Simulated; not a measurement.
**Run report: Zn30Sc2S32, single-point calculation (part 1 of 2)**

Zn30Sc2S32 (defect cell, 64 atoms in the cell), computed with DFT, HSE06, PAW, plane waves (unnamed code).

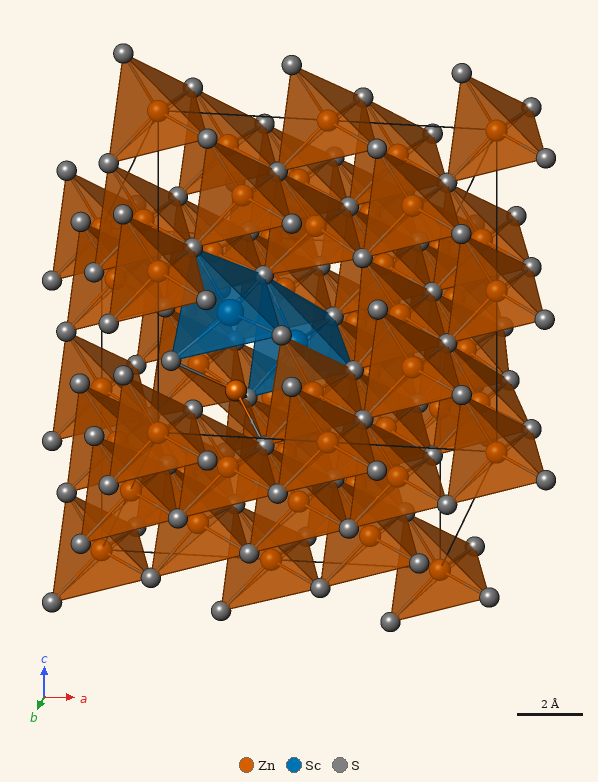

Figure 1. The input geometry (polyhedral view of the cell of the calculation, seen at an oblique angle; polyhedra are completed across the faces of the cell). An atom can appear more than once, as a periodic image.

### Summary

```json
{"quantity": "outcome", "value": "converged"}
{"quantity": "electrons treated", "value": "574"}
{"quantity": "free energy", "value": "−132783.7689 eV"}
{"quantity": "Fermi energy", "value": "8.303 eV"}
{"quantity": "largest force (length of the vector)", "value": "0.164 eV/Å"}
{"quantity": "hardware", "value": "1 × NVIDIA H100 80GB HBM3, 4 threads of AMD EPYC, 65 GiB of memory available, shared host"}
{"quantity": "wall time", "value": "41 s (CPU time 1.7 min)"}
{"quantity": "peak memory", "value": "3.5 GiB"}
```

The k-point mesh is coarse for a cell of this size, so the results may not be converged.

### Input
```yaml
crystal:
  lattice:
    - [10.712536, 0.000000, 0.000000]
    - [0.000000, 10.712536, 0.000000]
    - [0.000000, 0.000000, 10.712536]
  atoms:
    - { symbol: Zn, position: [0.999007, 0.999439, 0.998082] }
    - { symbol: Zn, position: [0.999690, 0.001461, 0.500792] }
    - { symbol: Zn, position: [0.004234, 0.508890, 0.005078] }
    - { symbol: Zn, position: [0.992579, 0.506049, 0.501944] }
    - { symbol: Zn, position: [0.500715, 0.000608, 0.999422] }
    - { symbol: Zn, position: [0.503656, 0.995896, 0.502593] }
    - { symbol: Zn, position: [0.498977, 0.503774, 0.998746] }
    - { symbol: Zn, position: [0.247479, 0.251732, 0.999414] }
    - { symbol: Zn, position: [0.241812, 0.745935, 0.004736] }
    - { symbol: Zn, position: [0.245130, 0.757433, 0.501428] }
    - { symbol: Zn, position: [0.748968, 0.249696, 0.999036] }
    - { symbol: Zn, position: [0.754935, 0.247309, 0.502552] }
    - { symbol: Zn, position: [0.751417, 0.751838, 0.998006] }
    - { symbol: Zn, position: [0.748734, 0.750511, 0.500379] }
    - { symbol: Zn, position: [0.246699, 0.994562, 0.244397] }
    - { symbol: Zn, position: [0.248706, 0.000965, 0.751995] }
    - { symbol: Zn, position: [0.303791, 0.445555, 0.310708] }
    - { symbol: Zn, position: [0.244139, 0.506148, 0.759532] }
    - { symbol: Zn, position: [0.750840, 0.999673, 0.247479] }
    - { symbol: Zn, position: [0.750862, 0.999823, 0.749706] }
    - { symbol: Zn, position: [0.756280, 0.504618, 0.244144] }
    - { symbol: Zn, position: [0.749178, 0.502538, 0.751668] }
    - { symbol: Zn, position: [0.989777, 0.246530, 0.242197] }
    - { symbol: Zn, position: [0.998255, 0.252672, 0.752002] }
    - { symbol: Zn, position: [0.004592, 0.746521, 0.243299] }
    - { symbol: Zn, position: [0.999228, 0.751429, 0.749997] }
    - { symbol: Zn, position: [0.498615, 0.253298, 0.246460] }
    - { symbol: Zn, position: [0.505429, 0.244916, 0.761458] }
    - { symbol: Zn, position: [0.504068, 0.760244, 0.242690] }
    - { symbol: Zn, position: [0.498670, 0.752066, 0.751109] }
    - { symbol: Sc, position: [0.485504, 0.490127, 0.484686] }
    - { symbol: Sc, position: [0.256707, 0.261925, 0.483097] }
    - { symbol: S, position: [0.123036, 0.124900, 0.123457] }
    - { symbol: S, position: [0.123519, 0.127045, 0.627614] }
    - { symbol: S, position: [0.131674, 0.618743, 0.132555] }
    - { symbol: S, position: [0.124533, 0.625724, 0.624115] }
    - { symbol: S, position: [0.625895, 0.123972, 0.123292] }
    - { symbol: S, position: [0.624604, 0.125803, 0.625698] }
    - { symbol: S, position: [0.625414, 0.627400, 0.123155] }
    - { symbol: S, position: [0.622327, 0.625504, 0.625623] }
    - { symbol: S, position: [0.376141, 0.374941, 0.117867] }
    - { symbol: S, position: [0.374061, 0.372477, 0.646966] }
    - { symbol: S, position: [0.373285, 0.875881, 0.118549] }
    - { symbol: S, position: [0.373670, 0.877269, 0.626447] }
    - { symbol: S, position: [0.873574, 0.376874, 0.118175] }
    - { symbol: S, position: [0.872946, 0.376791, 0.626878] }
    - { symbol: S, position: [0.875501, 0.874938, 0.123742] }
    - { symbol: S, position: [0.874440, 0.875249, 0.624026] }
    - { symbol: S, position: [0.382972, 0.112161, 0.365559] }
    - { symbol: S, position: [0.373153, 0.123590, 0.877415] }
    - { symbol: S, position: [0.371343, 0.647653, 0.366826] }
    - { symbol: S, position: [0.373665, 0.629480, 0.876304] }
    - { symbol: S, position: [0.873696, 0.122398, 0.374516] }
    - { symbol: S, position: [0.874048, 0.125269, 0.874060] }
    - { symbol: S, position: [0.873248, 0.629864, 0.373411] }
    - { symbol: S, position: [0.875372, 0.626097, 0.874264] }
    - { symbol: S, position: [0.100995, 0.379556, 0.366898] }
    - { symbol: S, position: [0.120791, 0.376827, 0.877259] }
    - { symbol: S, position: [0.120772, 0.877225, 0.373605] }
    - { symbol: S, position: [0.124142, 0.874870, 0.874303] }
    - { symbol: S, position: [0.638716, 0.368846, 0.365997] }
    - { symbol: S, position: [0.626154, 0.377624, 0.876830] }
    - { symbol: S, position: [0.627729, 0.876444, 0.374574] }
    - { symbol: S, position: [0.625012, 0.876051, 0.873873] }
  symmetry: { detect: false }
kpoints:
  mp_grid: { grid: [1, 1, 1], shift: [0.25, 0.25, 0.25] }
hamiltonian:
  xc: hse06
scf:
  occupations: { method: fermi_dirac, width: 0.01 }
output:
  forces: true
  eigenvalues: true
  populations: true
  eigenstates: { kpoints: [[0.25, 0.25, 0.25]], e_range: [-6.0, 6.0], localisation: true }
```

Command:
```bash
dft run in.yaml --threads 4 --pin off --max-ram 61750MiB --runs-dir r --events-out ev --progress --plain --backend cuda --devices 0, --max-vram 37GiB
```

### Log
```
Pseudopotentials: kind: paw
Functional definition: HSE06
  parameter a = 0.25
  parameter omega = 0.11/bohr
  exchange = pbe_x - a*pbe_x_sr(omega) + a*exact_x_sr(omega)
  correlation = pbe_c
Crystal: 64 atoms, lattice volume = 1229.354 Å³
Basis set: ecut = 420 eV, 23871 PW (Γ), exchange–correlation on 144×144×144 points (8 copies of the dense FFT grid, shifted against one another)
Bands: 351, of which v1, the nominal top of the filled ones, is band 287 counted from 1 (286 counted from 0)
Symmetry: 1 space group operations
k-points: 1
Non-local potential: Zn, projectors of the file, l = 0: 2, l = 1: 2, l = 2: 3, l = 3: 1
Non-local potential: Sc, projectors of the file, l = 0: 3, l = 1: 2, l = 2: 3, l = 3: 1
Non-local potential: S, projectors of the file, l = 0: 2, l = 1: 2, l = 2: 2
PAW form: soft (Blöchl's): semilocal exchange-correlation on the pseudo side does not see the compensation charge
PAW frozen core: Zn, regenerated for the run's functional, and the local potential with it (the file was generated under x = pbe(κ = 0.804, μ = 0.2195149727645171), c = pbe(β = 0.06672455060314922))
PAW frozen core: Sc, regenerated for the run's functional, and the local potential with it (the file was generated under x = pbe(κ = 0.804, μ = 0.2195149727645171), c = pbe(β = 0.06672455060314922))
PAW frozen core: S, regenerated for the run's functional, and the local potential with it (the file was generated under x = pbe(κ = 0.804, μ = 0.2195149727645171), c = pbe(β = 0.06672455060314922))
PAW one-centre angular grid: Zn, 590 points (default); XC on 64 Gauss nodes
PAW one-centre angular grid: Sc, 590 points (default); XC on 64 Gauss nodes
PAW one-centre angular grid: S, 110 points (default); XC on 64 Gauss nodes
Initial density: superposition of atomic densities (neutral atoms: chi_scale 0, normalization atom), corrected by the library's trained network
Initial wavefunctions: pseudopotential atomic-orbital guess
Functional: x = pbe(κ = 0.804, μ = 0.2195149727645171), c = pbe(β = 0.06672455060314922), warm-up for x = pbe(κ = 0.804, μ = 0.2195149727645171) + 0.25 (exact − pbe) at short range (hse, ω = 0.20786987370883472 Å⁻¹), c = pbe(β = 0.06672455060314922); HSE06 as pw.x's `hse` composes it (authors' and Libxc's form: `xc: wpbeh`)
SCF iter   1: F=—  HF=-132761.605227 eV  |F-HF|=—  |Δ(HF+E_count)|=         —  Δρ=3.11e-3  dr2=2.97e-1  ethr=1.77e-3  ⟨swp⟩=18.0  Hψ=1857  notcnv=0
preconditioner: auto → none  [insulator: Δε(μ)=1.117 eV  Ē_g=10.396 eV  σ=0.010 eV  W_gap=1.00  n_scr=256 (ndim 8)  ℏωp=25.0 eV  f_vac=0.020  D(μ)=0.00/eV (n_scr^D=0)]
SCF iter   2: F=—  HF=-132761.604512 eV  |F-HF|=—  |Δ(HF+E_count)|=   7.14e-4  Δρ=2.86e-3  dr2=3.96e-1  ethr=5.17e-5  ⟨swp⟩=13.0  Hψ=1221  notcnv=0  defer=9
SCF iter   3: F=—  HF=-132761.538812 eV  |F-HF|=—  |Δ(HF+E_count)|=   6.57e-2  Δρ=1.36e-3  dr2=6.41e-2  ethr=5.17e-5  ⟨swp⟩=9.0  Hψ=993  notcnv=0  defer=4
iter 4 solved again at ethr=1.01e-6 eV; its pass at ethr=1.12e-5 eV (dr2=5.79e-3 eV) is discarded
SCF iter   4: F=—  HF=-132761.531221 eV  |F-HF|=—  |Δ(HF+E_count)|=   7.59e-3  Δρ=5.63e-4  dr2=6.02e-3  ethr=1.01e-6  ⟨swp⟩=7.0  Hψ=1760  notcnv=0  defer=13
SCF iter   5: F=—  HF=-132761.530448 eV  |F-HF|=—  |Δ(HF+E_count)|=   7.73e-4  Δρ=2.65e-4  dr2=9.73e-4  ethr=1.01e-6  ⟨swp⟩=8.0  Hψ=949  notcnv=0  defer=6
SCF iter   6: F=—  HF=-132761.530494 eV  |F-HF|=—  |Δ(HF+E_count)|=   4.57e-5  Δρ=1.21e-4  dr2=2.06e-4  ethr=1.70e-7  ⟨swp⟩=6.0  Hψ=846  notcnv=0  defer=6
SCF iter   7: F=—  HF=-132761.530551 eV  |F-HF|=—  |Δ(HF+E_count)|=   5.68e-5  Δρ=6.74e-5  dr2=1.10e-4  ethr=3.59e-8  ⟨swp⟩=6.0  Hψ=754  notcnv=0  defer=6
SCF iter   8: F=-132761.530549 eV  HF=-132761.530547 eV  |F-HF|=1.75e-6  |Δ(HF+E_count)|=   3.32e-6  Δρ=2.66e-5  dr2=5.01e-6  ethr=1.91e-8  ⟨swp⟩=5.0  Hψ=667  notcnv=0  defer=4
SCF 1 stopped early in 8 iterations: F = -132761.530549 eV  dr2 = 5.01e-6
  greatest PAW one-centre occupation: 0.998 electrons in one spin orbital (limit 2), on the Sc atom at site 31 (counted from 0), in its partial waves of l = 0
Initial density: handed on by an earlier stage of this run
Initial wavefunctions: those handed on with the density
Functional: x = pbe(κ = 0.804, μ = 0.2195149727645171) + 0.25 (exact − pbe) at short range (hse, ω = 0.20786987370883472 Å⁻¹), c = pbe(β = 0.06672455060314922); HSE06 as pw.x's `hse` composes it (authors' and Libxc's form: `xc: wpbeh`)
Exchange kernel: α = 0.2500, screened, ω = 0.2079 Å⁻¹, Wigner–Seitz truncation, v(0) = 937.2120 eV·Å³, q-mesh 1×1×1, nearest image of the exchange supercell L = 10.71 Å, pair-density grid 48×48×48, without the augmentation charges, whose exchange is taken in its separable form (sized by the pseudopotential files, 72×72×72 at the most)
Frozen-core exchange: fock
SCF iter   1: F=—  HF=-132784.623081 eV  |F-HF|=—  |Δ(HF+E_count)|=         —  Δρ=2.20e-2  dr2=3.60e0  ethr=8.72e-9  ⟨swp⟩=20.0  Hψ=3066  notcnv=0
preconditioner: auto → none  [insulator: Δε(μ)=2.073 eV  Ē_g=13.015 eV  σ=0.010 eV  W_gap=1.00  n_scr=256 (ndim 8)  ℏωp=25.0 eV  f_vac=0.020  D(μ)=0.00/eV (n_scr^D=0)]
SCF iter   2: F=—  HF=-132783.810807 eV  |F-HF|=—  |Δ(HF+E_count)|=   8.12e-1  Δρ=5.16e-3  dr2=1.16e0  ethr=8.72e-9  ⟨swp⟩=10.0  Hψ=2416  notcnv=0
SCF iter   3: F=—  HF=-132783.489116 eV  |F-HF|=—  |Δ(HF+E_count)|=   3.22e-1  Δρ=3.57e-3  dr2=2.29e-1  ethr=8.72e-9  ⟨swp⟩=9.0  Hψ=2108  notcnv=0
SCF iter   4: F=—  HF=-132783.802359 eV  |F-HF|=—  |Δ(HF+E_count)|=   3.13e-1  Δρ=4.24e-3  dr2=1.16e-1  ethr=8.72e-9  ⟨swp⟩=9.0  Hψ=2066  notcnv=0
SCF iter   5: F=—  HF=-132783.776822 eV  |F-HF|=—  |Δ(HF+E_count)|=   2.55e-2  Δρ=1.13e-3  dr2=1.76e-2  ethr=8.72e-9  ⟨swp⟩=6.0  Hψ=1670  notcnv=0
SCF iter   6: F=—  HF=-132783.773911 eV  |F-HF|=—  |Δ(HF+E_count)|=   2.91e-3  Δρ=1.43e-4  dr2=2.22e-3  ethr=8.72e-9  ⟨swp⟩=5.0  Hψ=1556  notcnv=0
SCF iter   7: F=—  HF=-132783.784550 eV  |F-HF|=—  |Δ(HF+E_count)|=   1.06e-2  Δρ=3.43e-4  dr2=4.09e-3  ethr=8.72e-9  ⟨swp⟩=6.0  Hψ=1662  notcnv=0
SCF iter   8: F=-132783.783599 eV  HF=-132783.783631 eV  |F-HF|=3.23e-5  |Δ(HF+E_count)|=   9.20e-4  Δρ=5.67e-5  dr2=8.06e-5  ethr=8.72e-9  ⟨swp⟩=5.0  Hψ=1335  notcnv=0
SCF 2 stopped early in 8 iterations: F = -132783.783599 eV  dr2 = 8.06e-5
  Residual-converged pass: ⟨swp⟩=4.0  Hψ=925  notcnv=0  max |occ|·‖R‖ = 5.4e-6 eV (tolerance 6.7e-6 eV)  dr2=8.06e-5  dr2_onsite=1.15e-5  max |Δocc| = 0.0e0
hybrid outer 1: dexx = +3.561e-1 eV, tail = 1.04e-3 eV
SCF iter   1: F=—  HF=-132783.768810 eV  |F-HF|=—  |Δ(HF+E_count)|=         —  Δρ=5.29e-5  dr2=4.65e-5  ethr=9.06e-7  ⟨swp⟩=11.0  Hψ=882  notcnv=0
preconditioner: auto → none  [insulator: Δε(μ)=1.941 eV  Ē_g=12.671 eV  σ=0.010 eV  W_gap=1.00  n_scr=256 (ndim 8)  ℏωp=25.0 eV  f_vac=0.023  D(μ)=0.00/eV (n_scr^D=0)]
SCF iter   2: F=—  HF=-132783.768827 eV  |F-HF|=—  |Δ(HF+E_count)|=   1.74e-5  Δρ=2.86e-5  dr2=2.45e-5  ethr=7.07e-9  ⟨swp⟩=4.0  Hψ=1186  notcnv=0
SCF iter   3: F=—  HF=-132783.768822 eV  |F-HF|=—  |Δ(HF+E_count)|=   4.56e-6  Δρ=1.61e-5  dr2=1.04e-5  ethr=3.24e-9  ⟨swp⟩=4.0  Hψ=716  notcnv=0
SCF iter   4: F=—  HF=-132783.768853 eV  |F-HF|=—  |Δ(HF+E_count)|=   3.10e-5  Δρ=1.49e-5  dr2=3.26e-6  ethr=6.82e-10  ⟨swp⟩=7.0  Hψ=1182  notcnv=0  defer=15
SCF iter   5: F=—  HF=-132783.768853 eV  |F-HF|=—  |Δ(HF+E_count)|=   6.16e-7  Δρ=4.45e-6  dr2=4.75e-7  ethr=4.70e-10  ⟨swp⟩=6.0  Hψ=808  notcnv=0  defer=5
SCF iter   6: F=—  HF=-132783.768853 eV  |F-HF|=—  |Δ(HF+E_count)|=   7.56e-7  Δρ=3.18e-6  dr2=2.14e-7  ethr=5.60e-11  ⟨swp⟩=7.0  Hψ=1187  notcnv=0  defer=10
SCF iter   7: F=—  HF=-132783.768853 eV  |F-HF|=—  |Δ(HF+E_count)|=   4.41e-8  Δρ=1.19e-6  dr2=3.44e-8  ethr=3.16e-11  ⟨swp⟩=5.0  Hψ=695  notcnv=0  defer=7
SCF iter   8: F=-132783.768853 eV  HF=-132783.768854 eV  |F-HF|=2.07e-8  |Δ(HF+E_count)|=   8.10e-8  Δρ=1.46e-6  dr2=2.54e-8  ethr=4.28e-12 (applied; sched 3.14e-12)  ⟨swp⟩=7.0  Hψ=1027  notcnv=0  defer=16
SCF 3 converged in 8 iterations: F = -132783.768853 eV  dr2 = 2.54e-8
  Residual-converged pass: ⟨swp⟩=3.0  Hψ=644  notcnv=0  max |occ|·‖R‖ = 2.4e-6 eV (tolerance 2.5e-6 eV)  dr2=2.53e-8  dr2_onsite=4.30e-9  max |Δocc| = 0.0e0
hybrid outer 2: dexx = +3.573e-5 eV, tail = 2.68e-7 eV, Δε = 6.29e-3 eV (about 1.38e-4 eV left of the loop's levels), ΔF = 8.38e-3 eV/Å (tail 1.43e-3)
SCF iter   1: F=—  HF=-132783.768850 eV  |F-HF|=—  |Δ(HF+E_count)|=         —  Δρ=1.34e-6  dr2=2.45e-8  ethr=2.34e-10  ⟨swp⟩=20.0  Hψ=1159  notcnv=3
preconditioner: auto → none  [insulator: Δε(μ)=1.942 eV  Ē_g=12.671 eV  σ=0.010 eV  W_gap=1.00  n_scr=256 (ndim 8)  ℏωp=25.0 eV  f_vac=0.023  D(μ)=0.00/eV (n_scr^D=0)]
SCF iter   2: F=-132783.768850 eV  HF=-132783.768850 eV  |F-HF|=1.28e-9  |Δ(HF+E_count)|=   3.58e-9  Δρ=3.39e-7  dr2=4.02e-9  ethr=3.90e-12  ⟨swp⟩=4.0  Hψ=743  notcnv=0
SCF 4 converged in 2 iterations: F = -132783.768850 eV  dr2 = 4.02e-9
  Residual-converged pass: ⟨swp⟩=3.0  Hψ=639  notcnv=0  max |occ|·‖R‖ = 3.7e-6 eV (tolerance 4.4e-6 eV)  dr2=4.03e-9  dr2_onsite=4.07e-10  max |Δocc| = 0.0e0
```
